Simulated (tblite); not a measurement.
## C3H10BNO2: geometry relaxation (part 1 of 2)

- system: C3H10BNO2, SMILES [BH3-][NH2+]COC(C)=O
- method: GFN2-xTB geometry optimisation, gas phase (tblite 0.8.0)

It belongs to a series of runs on one base structure; here: H on C replaced by OCOCH3.

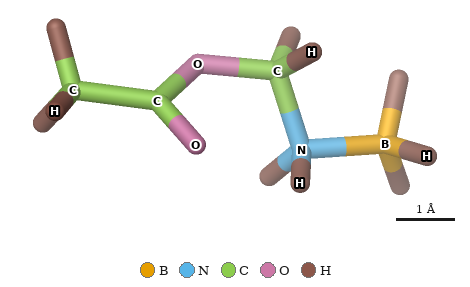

Figure 1. The structure as given in the input (stick view, seen at a tilt). Bond lengths as drawn: B–H 1.19 to 1.20 Å, B–N 1.52 Å, C–C 1.48 Å, C–H 1.10 to 1.13 Å, C–N 1.45 Å, C–O 1.27 to 1.39 Å and H–N 1.04 to 1.05 Å.

Summary

| quantity | value |
| --- | --- |
| outcome | converged |
| total energy | −648.2482 eV |
| hardware | 1 CPU thread, shared host |
| peak memory | 0.18 GiB |

Input file
```
{"job": {"kind": "relax", "xc": "GFN2-xTB", "basis": "xTB"}, "charge": 0, "multiplicity": 1}
B     -2.691700    -0.380500     0.134500
N     -1.194100    -0.591800     0.016700
C     -0.572300     0.574500     0.620900
O      0.805500     0.466700     0.782500
C      1.709800     0.245600    -0.220800
C      3.164600     0.133600     0.051400
O      1.239600     0.159000    -1.402600
H     -3.118300     0.070700    -0.877500
H     -3.277500    -1.370000     0.428500
H     -2.926500     0.407700     1.013500
H     -0.954600    -0.647100    -1.006700
H     -0.928800    -1.482900     0.480800
H     -1.026400     0.677200     1.643500
H     -0.852700     1.432600    -0.043800
H      3.730200     0.255100    -0.909100
H      3.354900    -0.876800     0.514400
H      3.531500     0.938300     0.712200
```

The first line tells a small driver script what to run in tblite; the rest is the geometry in Å.

Launched with:
```bash
OMP_NUM_THREADS=1 python <driver script> task.json out
```

Log
```
step      E/eV     max force
  0    -647.40975    5.340
  1    -647.72139    5.420
  2    -647.93120    0.906
  3    -647.99443    0.648
  4    -648.07030    0.385
  5    -648.08384    0.373
  6    -648.10833    0.331
  7    -648.12384    0.324
  8    -648.13840    0.273
  9    -648.14772    0.270
 10    -648.15633    0.271
 11    -648.16265    0.230
 12    -648.16773    0.163
 13    -648.17205    0.137
 14    -648.17621    0.219
 15    -648.17969    0.201
 16    -648.18181    0.096
 17    -648.18307    0.089
 18    -648.18406    0.079
 19    -648.18499    0.090
 20    -648.18590    0.077
 21    -648.18679    0.064
 22    -648.18772    0.073
 23    -648.18885    0.084
 24    -648.19029    0.120
 25    -648.19208    0.160
 26    -648.19407    0.142
 27    -648.19603    0.095
 28    -648.19793    0.110
 29    -648.20018    0.125
 30    -648.20305    0.190
 31    -648.20609    0.202
 32    -648.20912    0.158
 33    -648.21172    0.111
 34    -648.21346    0.118
 35    -648.21502    0.116
 36    -648.21697    0.108
 37    -648.21914    0.135
 38    -648.22185    0.140
 39    -648.22501    0.161
 40    -648.22907    0.153
 41    -648.23174    0.120
 42    -648.23399    0.111
 43    -648.23528    0.098
 44    -648.23675    0.106
 45    -648.23789    0.069
 46    -648.23861    0.040
 47    -648.23887    0.039
 48    -648.23924    0.041
 49    -648.23963    0.064
 50    -648.24005    0.062
 51    -648.24036    0.040
 52    -648.24060    0.040
 53    -648.24081    0.039
 54    -648.24106    0.045
 55    -648.24132    0.039
 56    -648.24160    0.039
 57    -648.24190    0.042
 58    -648.24227    0.057
 59    -648.24268    0.061
 60    -648.24304    0.039
 61    -648.24333    0.038
 62    -648.24358    0.036
 63    -648.24386    0.045
 64    -648.24421    0.076
 65    -648.24457    0.089
 66    -648.24491    0.071
 67    -648.24521    0.038
 68    -648.24550    0.038
 69    -648.24584    0.067
 70    -648.24627    0.089
 71    -648.24675    0.079
 72    -648.24713    0.040
 73    -648.24736    0.032
 74    -648.24750    0.040
 75    -648.24763    0.049
 76    -648.24778    0.040
 77    -648.24794    0.020
 78    -648.24800    0.015
 79    -648.24804    0.015
 80    -648.24809    0.020
 81    -648.24813    0.018
 82    -648.24817    0.014
 83    -648.24819    0.012
 84    -648.24821    0.012
 85    -648.24823    0.011
 86    -648.24825    0.007
```

Trajectory as extended XYZ (Å, eV, eV/Å), 29 of the 87 frames kept, from step=0 to step=86
```
17
Properties=species:S:1:pos:R:3:forces:R:3 step=0 energy=-647.40975
B    -2.6917   -0.3805    0.1345   -2.7340   0.4430   0.3030
N    -1.1941   -0.5918    0.0167    1.8630  -0.7990  -0.8250
C    -0.5723    0.5745    0.6209   -0.5630   0.0700  -0.5040
O     0.8055    0.4667    0.7825    2.4110  -0.2360   0.7090
C     1.7098    0.2456   -0.2208   -3.2800   0.2690  -4.2050
C     3.1646    0.1336    0.0514    0.6120  -0.1370   0.2860
O     1.2396    0.1590   -1.4026    1.6140   0.0750   3.6090
H    -3.1183    0.0707   -0.8775    0.0130   0.0350  -0.2570
H    -3.2775   -1.3700    0.4285    0.1670  -0.4280  -0.1600
H    -2.9265    0.4077    1.0135    0.0200   0.0430   0.0510
H    -0.9546   -0.6471   -1.0067    0.0000  -0.0560   1.2200
H    -0.9288   -1.4829    0.4808   -0.0140   0.8090  -0.3560
H    -1.0264    0.6772    1.6435    0.6710   0.1670  -0.7920
H    -0.8527    1.4326   -0.0438    0.2560  -0.3710   0.6050
H     3.7302    0.2551   -0.9091   -0.6710  -0.4350   0.7760
H     3.3549   -0.8768    0.5144   -0.0030   1.0880  -0.4510
H     3.5315    0.9383    0.7122   -0.3610  -0.5380  -0.0090
17
Properties=species:S:1:pos:R:3:forces:R:3 step=3 energy=-647.99443
B    -2.7713   -0.3674    0.1423   -0.4680   0.0790   0.0120
N    -1.1548   -0.5975    0.0077   -0.1410   0.0610   0.0330
C    -0.5674    0.5657    0.6101    0.6100  -0.0660   0.0060
O     0.8636    0.4628    0.8024    0.2130   0.0240   0.0260
C     1.6734    0.2592   -0.2564   -0.0840   0.0260  -0.6420
C     3.1599    0.1356    0.0547   -0.3720   0.2070  -0.0350
O     1.2471    0.1544   -1.3852    0.0010   0.0120   0.5050
H    -3.1211    0.0734   -0.8910   -0.1530   0.0630  -0.2620
H    -3.2745   -1.3912    0.4228   -0.0310  -0.3910  -0.0990
H    -2.9289    0.4124    1.0186   -0.1760   0.1470   0.1640
H    -0.9485   -0.6522   -0.9849    0.1920  -0.1120   0.0070
H    -0.9240   -1.4667    0.4747    0.1480   0.0320   0.0430
H    -1.0002    0.6835    1.6152    0.4190   0.0930  -0.2180
H    -0.8416    1.4233   -0.0245    0.3060  -0.0670   0.2120
H     3.7091    0.2383   -0.8849   -0.1900  -0.2250   0.1100
H     3.3550   -0.8429    0.5009   -0.0260   0.2230  -0.0550
H     3.5172    0.9215    0.7160   -0.2480  -0.1070   0.1920
17
Properties=species:S:1:pos:R:3:forces:R:3 step=6 energy=-648.10833
B    -2.8325   -0.3607    0.1427    0.1680  -0.0140  -0.0210
N    -1.1574   -0.5907    0.0121    0.1200   0.0050   0.0040
C    -0.5086    0.5564    0.6074   -0.3240   0.0250   0.0610
O     0.8970    0.4613    0.8020    0.0680  -0.1020   0.0490
C     1.6717    0.2675   -0.2779    0.0740  -0.0610   0.0130
C     3.1333    0.1544    0.0520    0.0830  -0.0560  -0.0580
O     1.2195    0.1504   -1.3847   -0.1150  -0.0130  -0.1660
H    -3.1452    0.0787   -0.9185   -0.0980  -0.0650   0.1280
H    -3.2769   -1.4341    0.4041    0.0140   0.1040  -0.1270
H    -2.9589    0.4266    1.0356   -0.1670  -0.1500  -0.1280
H    -0.9239   -0.6680   -0.9782    0.0040  -0.0150   0.1110
H    -0.9070   -1.4583    0.4800   -0.0450   0.0750   0.0320
H    -0.9380    0.6969    1.5993    0.1910   0.0210   0.1850
H    -0.7884    1.4197   -0.0014    0.2670   0.1340  -0.1130
H     3.6880    0.2126   -0.8784    0.0760   0.0850  -0.0620
H     3.3435   -0.8155    0.4969   -0.1400  -0.0570   0.0770
H     3.4770    0.9147    0.7455   -0.1760   0.0840   0.0150
17
Properties=species:S:1:pos:R:3:forces:R:3 step=9 energy=-648.14772
B    -2.8294   -0.3646    0.1364   -0.0230  -0.0050  -0.0200
N    -1.1550   -0.5841    0.0189    0.0330   0.1210   0.0840
C    -0.5037    0.5601    0.6131    0.1260   0.0580   0.0530
O     0.9101    0.4453    0.7970    0.0320  -0.1510   0.0690
C     1.6706    0.2601   -0.2940   -0.0360  -0.0530  -0.0470
C     3.1345    0.1571    0.0445   -0.1680  -0.0510  -0.0560
O     1.1934    0.1490   -1.3933    0.1270  -0.0040  -0.0170
H    -3.1723    0.0726   -0.9152    0.0380  -0.0340   0.0560
H    -3.2762   -1.4408    0.3759    0.0510   0.0360  -0.0620
H    -3.0002    0.4143    1.0290   -0.0100  -0.1520  -0.0950
H    -0.9090   -0.6773   -0.9661   -0.0200   0.0730   0.0460
H    -0.9041   -1.4479    0.4914   -0.0740   0.0410   0.0980
H    -0.8830    0.7075    1.6258   -0.0480   0.0330  -0.0170
H    -0.7217    1.4363   -0.0056   -0.0110   0.0150   0.0000
H     3.6922    0.2135   -0.8890    0.0870   0.0960   0.1910
H     3.3166   -0.8141    0.5077   -0.0280   0.0600  -0.0380
H     3.4302    0.9251    0.7620   -0.0750  -0.0840  -0.2450
17
Properties=species:S:1:pos:R:3:forces:R:3 step=12 energy=-648.16773
B    -2.8271   -0.3691    0.1296    0.0100  -0.0440  -0.0320
N    -1.1505   -0.5687    0.0321   -0.0850   0.0010   0.0240
C    -0.4883    0.5698    0.6230    0.0710  -0.0040   0.0120
O     0.9201    0.4174    0.8009   -0.0290  -0.0560  -0.0750
C     1.6659    0.2482   -0.3050   -0.0250  -0.0560  -0.0260
C     3.1192    0.1512    0.0340    0.0680  -0.0130   0.0150
O     1.1921    0.1483   -1.4049   -0.0520   0.0270  -0.0420
H    -3.1811    0.0664   -0.9098    0.0590   0.0500  -0.1440
H    -3.2693   -1.4427    0.3534    0.0290  -0.1520  -0.0170
H    -3.0233    0.3906    1.0171    0.0110   0.0400   0.1250
H    -0.9044   -0.6713   -0.9517   -0.0040   0.0800   0.0430
H    -0.9136   -1.4341    0.5102   -0.0550   0.0770   0.0820
H    -0.8621    0.7188    1.6379   -0.0810   0.0850  -0.0460
H    -0.6879    1.4464   -0.0063   -0.0130  -0.0380   0.0960
H     3.7071    0.2263   -0.8735    0.0610  -0.0050  -0.0230
H     3.2994   -0.8094    0.5094    0.0390  -0.0730  -0.0070
H     3.3967    0.9240    0.7421   -0.0040   0.0830   0.0140
17
Properties=species:S:1:pos:R:3:forces:R:3 step=15 energy=-648.17969
B    -2.8295   -0.3760    0.1218   -0.0640   0.0290   0.0240
N    -1.1579   -0.5552    0.0455   -0.0150  -0.0040  -0.0010
C    -0.4726    0.5740    0.6320   -0.1990  -0.0290  -0.0040
O     0.9259    0.3889    0.7958    0.0070  -0.0180  -0.0040
C     1.6622    0.2327   -0.3192    0.0710   0.0070  -0.0350
C     3.1158    0.1456    0.0280    0.0710   0.0100  -0.0040
O     1.1844    0.1513   -1.4181   -0.0430   0.0100  -0.0040
H    -3.1766    0.0684   -0.9245    0.0830  -0.0060   0.0220
H    -3.2588   -1.4648    0.3339    0.0520   0.0010  -0.0530
H    -3.0370    0.3765    1.0238    0.0070  -0.0620  -0.0160
H    -0.9017   -0.6563   -0.9354   -0.0090  -0.0040   0.0220
H    -0.9283   -1.4143    0.5359   -0.0380   0.0050   0.0350
H    -0.8580    0.7396    1.6390    0.0000   0.0490   0.0430
H    -0.6664    1.4498    0.0060    0.0110   0.0640  -0.0180
H     3.7251    0.2331   -0.8642   -0.0030  -0.0620  -0.0680
H     3.2944   -0.8140    0.5086    0.0700  -0.0010  -0.0050
H     3.3721    0.9328    0.7296   -0.0020   0.0090   0.0660
17
Properties=species:S:1:pos:R:3:forces:R:3 step=18 energy=-648.18406
B    -2.8339   -0.3773    0.1206    0.0090  -0.0170  -0.0080
N    -1.1643   -0.5520    0.0504   -0.0130   0.0080   0.0200
C    -0.4808    0.5752    0.6342    0.0660   0.0430  -0.0030
O     0.9247    0.3786    0.7920   -0.0350   0.0200   0.0080
C     1.6646    0.2284   -0.3249   -0.0390   0.0180   0.0370
C     3.1212    0.1446    0.0256   -0.0420   0.0060  -0.0180
O     1.1801    0.1537   -1.4218    0.0480   0.0040   0.0120
H    -3.1660    0.0693   -0.9278    0.0230   0.0170   0.0130
H    -3.2505   -1.4722    0.3223    0.0000   0.0000  -0.0480
H    -3.0407    0.3666    1.0262   -0.0370  -0.0280   0.0120
H    -0.9023   -0.6517   -0.9286   -0.0090  -0.0410   0.0080
H    -0.9378   -1.4075    0.5480   -0.0240  -0.0070   0.0100
H    -0.8590    0.7511    1.6435    0.0210   0.0060   0.0010
H    -0.6606    1.4560    0.0088   -0.0160   0.0100  -0.0140
H     3.7312    0.2292   -0.8682   -0.0260  -0.0310  -0.0060
H     3.3014   -0.8156    0.5074    0.0550   0.0460  -0.0150
H     3.3657    0.9356    0.7308    0.0170  -0.0550  -0.0110
17
Properties=species:S:1:pos:R:3:forces:R:3 step=22 energy=-648.18772
B    -2.8353   -0.3813    0.1177    0.0190   0.0110  -0.0060
N    -1.1696   -0.5454    0.0604    0.0320  -0.0030   0.0050
C    -0.4786    0.5841    0.6363   -0.0340  -0.0210  -0.0010
O     0.9211    0.3741    0.7924    0.0550   0.0440   0.0100
C     1.6614    0.2268   -0.3242    0.0420  -0.0160  -0.0090
C     3.1181    0.1437    0.0200    0.0410  -0.0290   0.0290
O     1.1835    0.1575   -1.4240   -0.0340   0.0080   0.0120
H    -3.1524    0.0761   -0.9293   -0.0210   0.0420  -0.0060
H    -3.2439   -1.4823    0.2962   -0.0260  -0.0160  -0.0380
H    -3.0570    0.3481    1.0316   -0.0330  -0.0300   0.0090
H    -0.9050   -0.6583   -0.9168   -0.0050  -0.0180   0.0190
H    -0.9528   -1.4000    0.5640    0.0100   0.0190   0.0290
H    -0.8515    0.7652    1.6472   -0.0050   0.0110  -0.0170
H    -0.6557    1.4643    0.0079   -0.0120  -0.0250  -0.0100
H     3.7284    0.2198   -0.8743   -0.0480   0.0450  -0.0210
H     3.3191   -0.8087    0.5038   -0.0250  -0.0670   0.0160
H     3.3629    0.9283    0.7296    0.0440   0.0470  -0.0210
17
Properties=species:S:1:pos:R:3:forces:R:3 step=25 energy=-648.19208
B    -2.8300   -0.3856    0.1119   -0.1580   0.0240  -0.0050
N    -1.1702   -0.5395    0.0741   -0.0110  -0.0430   0.0090
C    -0.4763    0.5931    0.6378   -0.0160  -0.0230  -0.0020
O     0.9245    0.3826    0.7949    0.0090   0.0100   0.0020
C     1.6630    0.2234   -0.3207    0.0370   0.0420  -0.0050
C     3.1216    0.1365    0.0195    0.0250   0.0020  -0.0090
O     1.1846    0.1636   -1.4213   -0.0130  -0.0300   0.0560
H    -3.1406    0.0958   -0.9310    0.0100   0.0180   0.0630
H    -3.2433   -1.4958    0.2556    0.0370   0.0720  -0.0510
H    -3.0845    0.3197    1.0414    0.0340  -0.0710  -0.0490
H    -0.9098   -0.6731   -0.9002    0.0380   0.0100  -0.0200
H    -0.9681   -1.3890    0.5892    0.0550  -0.0220   0.0730
H    -0.8449    0.7826    1.6476   -0.0320   0.0180   0.0140
H    -0.6564    1.4673    0.0030    0.0080  -0.0080  -0.0260
H     3.7126    0.2182   -0.8871    0.0140   0.0190  -0.0030
H     3.3369   -0.8144    0.5022   -0.0610  -0.0290  -0.0130
H     3.3739    0.9268    0.7217    0.0220   0.0110  -0.0340
17
Properties=species:S:1:pos:R:3:forces:R:3 step=28 energy=-648.19793
B    -2.8429   -0.3891    0.1020    0.0310  -0.0190  -0.0190
N    -1.1715   -0.5377    0.0952   -0.0190  -0.0250   0.0240
C    -0.4744    0.6026    0.6401    0.0130   0.0070   0.0050
O     0.9310    0.3947    0.7998   -0.0750  -0.0130   0.0250
C     1.6688    0.2242   -0.3147   -0.0630   0.0330   0.0480
C     3.1291    0.1274    0.0162   -0.0380   0.0570  -0.0480
O     1.1832    0.1667   -1.4120    0.0180  -0.0470   0.0030
H    -3.1251    0.1279   -0.9265   -0.0200   0.0630  -0.0110
H    -3.2383   -1.5069    0.1896   -0.0140  -0.0080  -0.0420
H    -3.1198    0.2702    1.0501    0.0240   0.0120   0.0460
H    -0.9099   -0.6921   -0.8768    0.0480   0.0000   0.0430
H    -0.9808   -1.3749    0.6358    0.0510  -0.0040   0.0150
H    -0.8390    0.8103    1.6490   -0.0300   0.0010  -0.0190
H    -0.6534    1.4689   -0.0072    0.0190  -0.0360  -0.0180
H     3.6950    0.2187   -0.9047    0.0980  -0.0500   0.0040
H     3.3499   -0.8253    0.4972   -0.0650   0.0650  -0.0600
H     3.3912    0.9264    0.7053    0.0220  -0.0350   0.0060
17
Properties=species:S:1:pos:R:3:forces:R:3 step=31 energy=-648.20609
B    -2.8604   -0.3971    0.0829    0.2000   0.0170   0.0240
N    -1.1768   -0.5372    0.1352    0.0260   0.0420   0.0060
C    -0.4724    0.6182    0.6465   -0.0740  -0.0170   0.0100
O     0.9301    0.4053    0.8132    0.0470  -0.0210   0.0040
C     1.6671    0.2305   -0.3016    0.0010  -0.0440  -0.0590
C     3.1323    0.1251   -0.0002   -0.0060   0.0530   0.0150
O     1.1807    0.1611   -1.3976   -0.1100  -0.0140  -0.0490
H    -3.1041    0.1904   -0.9183    0.0020   0.0510   0.0270
H    -3.2303   -1.5248    0.0722   -0.0460  -0.0230  -0.0320
H    -3.1715    0.1884    1.0690    0.0210  -0.0010   0.0150
H    -0.8980   -0.7209   -0.8279    0.0250  -0.0440   0.0890
H    -0.9909   -1.3512    0.7153   -0.0040   0.0250  -0.0740
H    -0.8340    0.8573    1.6497   -0.0520   0.0120  -0.0300
H    -0.6391    1.4662   -0.0276   -0.0210  -0.0440  -0.0160
H     3.6899    0.2092   -0.9289    0.0060  -0.0540   0.0210
H     3.3530   -0.8285    0.4765   -0.0520   0.0290  -0.0300
H     3.4175    0.9201    0.6802    0.0370   0.0310   0.0800
17
Properties=species:S:1:pos:R:3:forces:R:3 step=34 energy=-648.21346
B    -2.8457   -0.3970    0.0782   -0.0220   0.0050   0.0210
N    -1.1762   -0.5419    0.1492    0.0270  -0.0150  -0.0180
C    -0.4806    0.6202    0.6479    0.0620   0.0090  -0.0010
O     0.9264    0.4155    0.8203    0.0330  -0.0030  -0.0440
C     1.6636    0.2369   -0.2964   -0.0080   0.0120  -0.0670
C     3.1334    0.1352   -0.0056   -0.0230  -0.0140   0.0240
O     1.1700    0.1505   -1.3889   -0.0650  -0.0050  -0.0020
H    -3.0971    0.2267   -0.9043    0.0910   0.0000   0.0750
H    -3.2355   -1.5222    0.0265    0.0340   0.0560  -0.0210
H    -3.1758    0.1600    1.0781    0.0540  -0.0300  -0.0030
H    -0.8850   -0.7389   -0.8051    0.0310  -0.0380  -0.0440
H    -0.9830   -1.3484    0.7350   -0.0420  -0.0330   0.0050
H    -0.8513    0.8707    1.6439   -0.0230   0.0350  -0.0060
H    -0.6460    1.4526   -0.0438   -0.0260   0.0130  -0.0050
H     3.6928    0.1991   -0.9361   -0.0640   0.0160   0.0310
H     3.3377   -0.8261    0.4610   -0.0120  -0.0100   0.0400
H     3.4453    0.9190    0.6786   -0.0480   0.0010   0.0150
17
Properties=species:S:1:pos:R:3:forces:R:3 step=37 energy=-648.21914
B    -2.8362   -0.3996    0.0736   -0.0400  -0.0190   0.0030
N    -1.1715   -0.5433    0.1692    0.0160  -0.0750  -0.0140
C    -0.4771    0.6296    0.6507   -0.0230  -0.0240  -0.0430
O     0.9313    0.4238    0.8206   -0.0960   0.0780   0.0110
C     1.6592    0.2401   -0.3017   -0.0620   0.0010   0.0740
C     3.1300    0.1365   -0.0095   -0.0560  -0.0340  -0.0340
O     1.1486    0.1443   -1.3854    0.0830   0.0010  -0.0140
H    -3.0648    0.2709   -0.8805    0.0640   0.0370   0.0320
H    -3.2291   -1.5205   -0.0483    0.0740   0.0830   0.0100
H    -3.1898    0.1069    1.0916    0.0590  -0.0270   0.0110
H    -0.8698   -0.7684   -0.7774    0.0210   0.0200   0.0130
H    -0.9967   -1.3406    0.7738   -0.0110   0.0030   0.0140
H    -0.8609    0.9038    1.6385    0.0770  -0.0240  -0.0670
H    -0.6495    1.4471   -0.0599    0.0260  -0.0240   0.0250
H     3.6786    0.1917   -0.9442    0.0240   0.0410  -0.0260
H     3.3322   -0.8273    0.4538   -0.0320  -0.0020   0.0450
H     3.4586    0.9170    0.6737   -0.1230  -0.0330  -0.0440
17
Properties=species:S:1:pos:R:3:forces:R:3 step=40 energy=-648.22907
B    -2.8228   -0.4027    0.0666    0.1290   0.0820  -0.0040
N    -1.1590   -0.5581    0.1994   -0.0620   0.0210   0.0060
C    -0.4790    0.6388    0.6474   -0.1150  -0.0550  -0.0330
O     0.9245    0.4506    0.8246    0.0330   0.0500  -0.0030
C     1.6414    0.2473   -0.3001    0.0560  -0.0650   0.0120
C     3.1126    0.1335   -0.0226    0.0250  -0.0230   0.0090
O     1.1260    0.1303   -1.3795    0.0290   0.0240  -0.0130
H    -3.0023    0.3532   -0.8285   -0.0090   0.0800  -0.0210
H    -3.2075   -1.4987   -0.1709    0.0090  -0.0710   0.0080
H    -3.1976    0.0129    1.1148    0.0200  -0.0040   0.0430
H    -0.8359   -0.8148   -0.7331   -0.0040   0.0190   0.0620
H    -1.0147   -1.3332    0.8403    0.0500   0.0360  -0.0180
H    -0.8666    0.9512    1.6208    0.0290  -0.0690  -0.0220
H    -0.6501    1.4331   -0.0882   -0.0290  -0.0390  -0.0280
H     3.6620    0.1890   -0.9582   -0.0300  -0.0210  -0.0020
H     3.3059   -0.8286    0.4493   -0.0110  -0.0100  -0.0130
H     3.4560    0.9083    0.6565   -0.1200   0.0450   0.0170
```

Run time: the GFN2-xTB geometry optimisation behind this (17 atoms in its input) needed 0.47 s on one thread of Arm Neoverse V1. The machine was shared, so the time is rough.
